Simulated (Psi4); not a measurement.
Single-point calculation, with input and output: C$_{2}$HF$_{3}$Ti

The run: single-point calculation of C$_{2}$HF$_{3}$Ti, SMILES C#[C][Ti]([F])([F])[F]. Method and program: wB97M-V/def2-TZVPP, RKS (Psi4 1.11).

The geometry was optimised with PBE0/def2-TZVP.

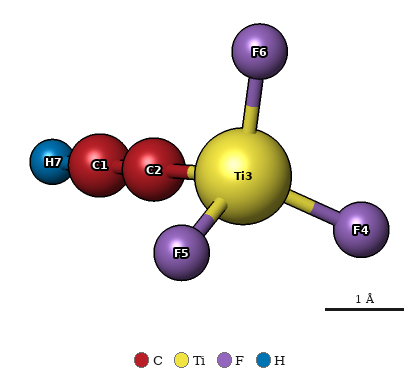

*The input geometry (ball-and-stick view, seen at a tilt; atoms are numbered from 1 in the order of the input). Sticks mark near contacts.*

Bond lengths as drawn: C–C 1.21 Å, C–H 1.07 Å, C–Ti 2.01 Å and F–Ti 1.74 Å.

## Input (job.in)
```
memory 3300 mb

molecule m {
  C      0.034956    -1.549634     1.404507
  C      0.026168    -0.658225     0.580996
  Ti     0.011449     0.816386    -0.780853
  F     -1.228560     0.479078    -1.952183
  F      1.568974     0.874469    -1.552198
  F     -0.318411     2.315620     0.036093
  H      0.042558    -2.333822     2.128797
  symmetry c1
}

set basis def2-TZVPP
set scf_type df
set dft_radial_points 99
set dft_spherical_points 590
set dft_vv10_postscf true

energy("wb97m-v")
print_variables()
```

Launch command:
```bash
psi4 -i job.in -o job.out -n 2
```

## What the program printed
```
Psi4 1.11 release

   => Loading Basis Set <=

    Name: DEF2-TZVPP
    Role: ORBITAL
    Keyword: BASIS

         ---------------------------------------------------------
                                   SCF
                              RKS Reference
                        2 Threads,   3147 MiB Core
         ---------------------------------------------------------

  ==> Geometry <==

    Molecular point group: c1
    Full point group: C1

    Geometry (in Angstrom), charge = 0, multiplicity = 1:

       Center              X                  Y                   Z               Mass
    ------------   -----------------  -----------------  -----------------  -----------------
         C            0.021540503501    -2.165296555379     1.999814085992    12.000000000000
         C            0.012752503501    -1.273887555379     1.176303085992    12.000000000000
         TI          -0.001966496499     0.200723444621    -0.185545914008    47.947941980000
         F           -1.241975496499    -0.136584555379    -1.356875914008    18.998403162730
         F            1.555558503501     0.258806444621    -0.956890914008    18.998403162730
         F           -0.331826496499     1.699957444621     0.631400085992    18.998403162730
         H            0.029142503501    -2.949484555379     2.724104085992     1.007825032230

  Running in c1 symmetry.

  Rotational constants: A =      0.10883  B =      0.06098  C =      0.06093 [cm^-1]
  Rotational constants: A =   3262.77965  B =   1828.02458  C =   1826.61637 [MHz]
  Nuclear repulsion =  356.817400224627249

  Charge       = 0
  Multiplicity = 1
  Electrons    = 62
  Nalpha       = 31
  Nbeta        = 31

  ==> Algorithm <==

  SCF Algorithm Type is DF.
  DIIS enabled.
  MOM disabled.
  Fractional occupation disabled.
  Guess Type is SAD.
  Energy threshold   = 1.00e-06
  Density threshold  = 1.00e-06
  Integral threshold = 1.00e-12

  ==> Primary Basis <==

  Basis Set: DEF2-TZVPP
    Blend: DEF2-TZVPP
    Number of shells: 79
    Number of basis functions: 233
    Number of Cartesian functions: 275
    Spherical Harmonics?: true
    Max angular momentum: 4

  ==> DFT Potential <==

   => LibXC <=

    Version 7.1.2

   => Composite Functional: WB97M-V <=

    wB97M-V Hyb-GGA Exchange-Correlation Functional

    Deriv               =              1
    GGA                 =           TRUE
    Meta                =           TRUE

    Exchange Hybrid     =           TRUE
    MP2 Hybrid          =          FALSE

   => Exchange-Correlation Functionals <=

    1.0000   wB97M-V exchange-correlation functional

   => Exact (HF) Exchange <=

    0.8500            HF,LR [omega = 0.3000]
    0.1500               HF

   => LibXC Density Thresholds  <==

    XC_HYB_MGGA_XC_WB97M_V:  1.00E-13

   => VV10 Non-Local Parameters <=

    VV10 B              =     6.0000E+00
    VV10 C              =     1.0000E-02

   => Molecular Quadrature <=

    Radial Scheme          =       TREUTLER
    Pruning Scheme         =           NONE
    Nuclear Scheme         =       TREUTLER

    Blocking Scheme        =         OCTREE
    BS radius alpha        =              1
    Pruning alpha          =              1
    Radial Points          =             99
    Spherical Points       =            590
    Total Points           =         393167
    Total Blocks           =           2884
    Max Points             =            256
    Max Functions          =            211
    Weights Tolerance      =       1.00E-15

   => Loading Basis Set <=

    Name: (DEF2-TZVPP AUX)
    Role: JKFIT
    Keyword: DF_BASIS_SCF

  ==> Integral Setup <==

  DFHelper Memory: AOs need 0.753 GiB; user supplied 0.753 GiB.
  SCF_SUBTYPE=INCORE selected. In-core MEM_DF algorithm will be used.
  Using in-core AOs.

  ==> MemDFJK: Density-Fitted J/K Matrices <==

    J tasked:                   Yes
    K tasked:                   Yes
    wK tasked:                  Yes
    Omega:                3.000E-01
    Memory [MiB]:               771
    Algorithm:                 Core
    Schwarz Cutoff:           1E-12
    Mask sparsity (%):       8.8674
    Fitting Condition:        1E-10

   => Auxiliary Basis Set <=

  Basis Set: (DEF2-TZVPP AUX)
    Blend: DEF2-UNIVERSAL-JKFIT
    Number of shells: 189
    Number of basis functions: 663
    Number of Cartesian functions: 854
    Spherical Harmonics?: true
    Max angular momentum: 6

  Cached 33.4% of DFT collocation blocks in 1.386 [GiB].

  Minimum eigenvalue in the overlap matrix is 2.2745299203E-05.
  Reciprocal condition number of the overlap matrix is 3.5700358782E-06.
    Using symmetric orthogonalization.

  ==> Pre-Iterations <==

  SCF Guess: Superposition of Atomic Densities via on-the-fly atomic UHF (no occupation information).

   -------------------------
    Irrep   Nso     Nmo
   -------------------------
     A        233     233
   -------------------------
    Total     233     233
   -------------------------

  VV10: post-SCF option active

  ==> Iterations <==

                           Total Energy        Delta E     RMS |[F,P]|

   @DF-RKS iter SAD: -1224.22036023514261   -1.22422e+03   0.00000e+00
   @DF-RKS iter   1: -1225.78997508557609   -1.56961e+00   4.61018e-03 ADIIS/DIIS
   @DF-RKS iter   2: -1223.57513110247055    2.21484e+00   1.36573e-02 ADIIS/DIIS
   @DF-RKS iter   3: -1226.18363279343043   -2.60850e+00   1.61132e-03 ADIIS/DIIS
   @DF-RKS iter   4: -1226.22298894124992   -3.93561e-02   5.79595e-04 ADIIS/DIIS
   @DF-RKS iter   5: -1226.23024458101918   -7.25564e-03   1.74690e-04 ADIIS/DIIS
   @DF-RKS iter   6: -1226.23090437787278   -6.59797e-04   3.26224e-05 DIIS
   @DF-RKS iter   7: -1226.23094026394278   -3.58861e-05   1.39964e-05 DIIS
   @DF-RKS iter   8: -1226.23094746803145   -7.20409e-06   3.79283e-06 DIIS
   @DF-RKS iter   9: -1226.23094935979066   -1.89176e-06   9.45051e-07 DIIS
   @DF-RKS iter  10: -1226.23094945870048   -9.89098e-08   2.32391e-07 DIIS
  Energy and wave function converged.

  ==> Computing Non-Self-Consistent VV10 Energy Correction <==

  ==> Post-Iterations <==

   Electrons on quadrature grid:
      Ntotal   =   62.0000014191 ; deviation = 1.419e-06

    Orbital Energies [Eh]
    ---------------------

    Doubly Occupied:

       1A   -179.440694     2A    -24.926284     3A    -24.926227
       4A    -24.926211     5A    -20.269921     6A    -16.907434
       7A    -16.907429     8A    -16.906883     9A    -10.378939
      10A    -10.350860    11A     -2.646133    12A     -1.750458
      13A     -1.750430    14A     -1.734894    15A     -1.318812
      16A     -1.305165    17A     -1.305083    18A     -0.887465
      19A     -0.671558    20A     -0.609465    21A     -0.609416
      22A     -0.597233    23A     -0.589035    24A     -0.588959
      25A     -0.572892    26A     -0.559260    27A     -0.559244
      28A     -0.548869    29A     -0.513359    30A     -0.411852
      31A     -0.411833

    Virtual:

      32A     -0.039788    33A     -0.039699    34A      0.005282
      35A      0.013989    36A      0.014070    37A      0.034649
      38A      0.103668    39A      0.103686    40A      0.111369
      41A      0.113855    42A      0.131900    43A      0.131908
      44A      0.152515    45A      0.152574    46A      0.153678
      47A      0.158977    48A      0.159002    49A      0.219604
      50A      0.289207    51A      0.340588    52A      0.340614
      53A      0.392162    54A      0.423260    55A      0.431144
      56A      0.435512    57A      0.435856    58A      0.471647
      59A      0.471692    60A      0.558706    61A      0.558814
      62A      0.570484    63A      0.612389    64A      0.615208
      65A      0.615551    66A      0.653752    67A      0.678772
      68A      0.678851    69A      0.695232    70A      0.731646
      71A      0.731746    72A      0.743908    73A      0.761121
      74A      0.761462    75A      0.806601    76A      0.821467
      77A      0.821745    78A      0.854941    79A      0.855209
      80A      0.936120    81A      0.948343    82A      0.950612
      83A      0.951011    84A      1.035063    85A      1.035443
      86A      1.087998    87A      1.123424    88A      1.124119
      89A      1.152766    90A      1.198285    91A      1.261329
      92A      1.301345    93A      1.301346    94A      1.316723
      95A      1.393981    96A      1.394261    97A      1.457534
      98A      1.457602    99A      1.470116   100A      1.523731
     101A      1.523746   102A      1.557032   103A      1.615993
     104A      1.616208   105A      1.730941   106A      1.817975
     107A      1.818135   108A      1.839132   109A      1.901763
     110A      1.902027   111A      1.910643   112A      1.929423
     113A      2.030875   114A      2.030937   115A      2.089057
     116A      2.089111   117A      2.155156   118A      2.212538
     119A      2.213411   120A      2.306513   121A      2.307619
     122A      2.326558   123A      2.357233   124A      2.439704
     125A      2.441588   126A      2.449844   127A      2.562743
     128A      2.591839   129A      2.596665   130A      2.596685
     131A      2.599926   132A      2.712297   133A      2.764472
     134A      2.764629   135A      2.860377   136A      2.860427
     137A      2.875303   138A      2.934259   139A      2.952626
     140A      2.952834   141A      2.969967   142A      2.970827
     143A      2.982761   144A      2.982798   145A      2.996229
     146A      2.996961   147A      3.024513   148A      3.038139
     149A      3.063815   150A      3.109941   151A      3.118896
     152A      3.118968   153A      3.145030   154A      3.145035
     155A      3.155883   156A      3.156511   157A      3.175561
     158A      3.175778   159A      3.176522   160A      3.279329
     161A      3.279528   162A      3.322197   163A      3.391358
     164A      3.391508   165A      3.434933   166A      3.517703
     167A      3.518980   168A      3.598701   169A      3.610594
     170A      3.611737   171A      3.742710   172A      3.746293
     173A      3.746703   174A      3.921991   175A      3.962887
     176A      4.025119   177A      4.025615   178A      4.078388
     179A      4.078478   180A      4.091623   181A      4.092143
     182A      4.457588   183A      4.484913   184A      4.583843
     185A      4.584310   186A      4.772130   187A      4.814764
     188A      4.814785   189A      5.265603   190A      5.265658
     191A      5.716616   192A      5.893041   193A      6.961216
     194A      6.963258   195A      6.963291   196A      6.967452
     197A      6.967476   198A      6.973816   199A      6.975104
     200A      7.005683   201A      7.005954   202A      7.009099
     203A      7.010358   204A      7.010642   205A      7.103981
     206A      7.104382   207A      7.119562   208A      7.119992
     209A      7.129483   210A      7.146776   211A      7.245942
     212A      7.295797   213A      7.296078   214A      8.388667
     215A      8.429382   216A      8.429733   217A      8.453200
     218A      8.453574   219A      8.459641   220A      8.724465
     221A      8.724764   222A      8.770075   223A      8.814053
     224A      8.814258   225A      8.859345   226A      8.922633
     227A      9.097989   228A      9.098133   229A     23.191080
     230A     23.562203   231A     57.446199   232A     57.513887
     233A     57.514796

    Final Occupation by Irrep:
              A
    DOCC [    31 ]
    NA   [    31 ]
    NB   [    31 ]

  @DF-RKS Final Energy: -1225.97665808455963

   => Energetics <=

    Nuclear Repulsion Energy =            356.8174002246272494
    One-Electron Energy =               -2394.0672057018091436
    Two-Electron Energy =                 875.0334322669427820
    DFT Exchange-Correlation Energy =     -64.0145238913577828
    Empirical Dispersion Energy =           0.0000000000000000
    VV10 Nonlocal Energy =                  0.2542390170372997
    Total Energy =                      -1225.9766580845596309

Computation Completed

Properties will be evaluated at   0.000000,   0.000000,   0.000000 [a0]

Properties computed using the SCF density matrix

 Multipole Moments:

 ------------------------------------------------------------------------------------
     Multipole            Electronic (a.u.)      Nuclear  (a.u.)        Total (a.u.)
 ------------------------------------------------------------------------------------

 L = 1.  Multiply by 2.5417464519 to convert [e a0] to [Debye]
 Dipole X            :         -0.0476826            0.0518658            0.0041832
 Dipole Y            :          4.7805054           -5.2327640           -0.4522585
 Dipole Z            :         -4.4154676            4.8329676            0.4175000
 Magnitude           :                                                    0.6155173

 ------------------------------------------------------------------------------------

	total time  =         82 seconds =       1.37 minutes

  Variable Map:
  ----------------------------------------------------------------------------
  "CURRENT ENERGY"              =>   -1225.976658084560
  "CURRENT REFERENCE ENERGY"    =>   -1225.976658084560
  "DD SOLVATION ENERGY"         =>       0.000000000000
  "DFT FUNCTIONAL TOTAL ENERGY" =>   -1225.976658084560
  "DFT TOTAL ENERGY"            =>   -1225.976658084560
  "DFT VV10 ENERGY"             =>       0.254239017037
  "DFT XC ENERGY"               =>     -64.014523891358
  "GRID ELECTRONS ALPHA"        =>      31.000000709565
  "GRID ELECTRONS BETA"         =>      31.000000709565
  "GRID ELECTRONS TOTAL"        =>      62.000001419129
  "NUCLEAR REPULSION ENERGY"    =>     356.817400224627
  "ONE-ELECTRON ENERGY"         =>   -2394.067205701809
  "PCM POLARIZATION ENERGY"     =>       0.000000000000
  "PE ENERGY"                   =>       0.000000000000
  "SCF ITERATION ENERGY"        =>   -1226.230949458700
  "SCF ITERATIONS"              =>      10.000000000000
  "SCF TOTAL ENERGY"            =>   -1225.976658084560
  "TWO-ELECTRON ENERGY"         =>     875.033432266943
  "XC GRID RADIAL POINTS"       =>      99.000000000000
  "XC GRID SPHERICAL POINTS"    =>     590.000000000000
  "XC GRID TOTAL POINTS"        =>  393167.000000000000

  Array Variable Map:
  ----------------------------------------------------------------------------
  "CURRENT DIPOLE"              =>       0.004183237000 ... 0.417500045334 1 by 3
  "SCF DIPOLE"                  =>       0.004183237000 ... 0.417500045334 1 by 3
  "SCF TOTAL ENERGIES"          =>   -1224.220360235143 ... -1226.230949458700 1 by 11

    Psi4 run time: 0:01:22.24
```

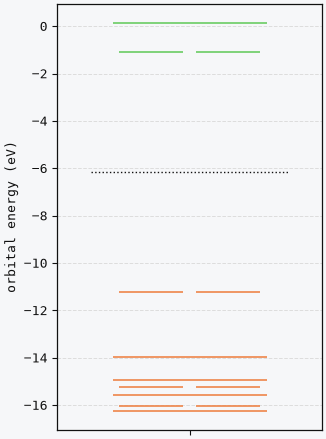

*Orbital energies near the frontier; the dotted line parts filled from empty levels, and levels within 0.02 eV of each other stand side by side.*

Highest filled −11.21 eV, lowest empty −1.08 eV, 10.13 eV apart.

## Summary

| quantity | value |
| --- | --- |
| outcome | converged |
| total energy | −1225.976658 hartree |
| basis functions | 233 |
| HOMO | −11.21 eV |
| LUMO | −1.08 eV |
| dipole moment | 1.56 D |
| hardware | 2 threads of Intel Xeon @ 2.50GHz (Skylake/Cascade Lake), 176 GiB of memory available, shared host |
| wall time | 85 s (CPU time 5 min) |
| peak memory | 2.5 GiB |
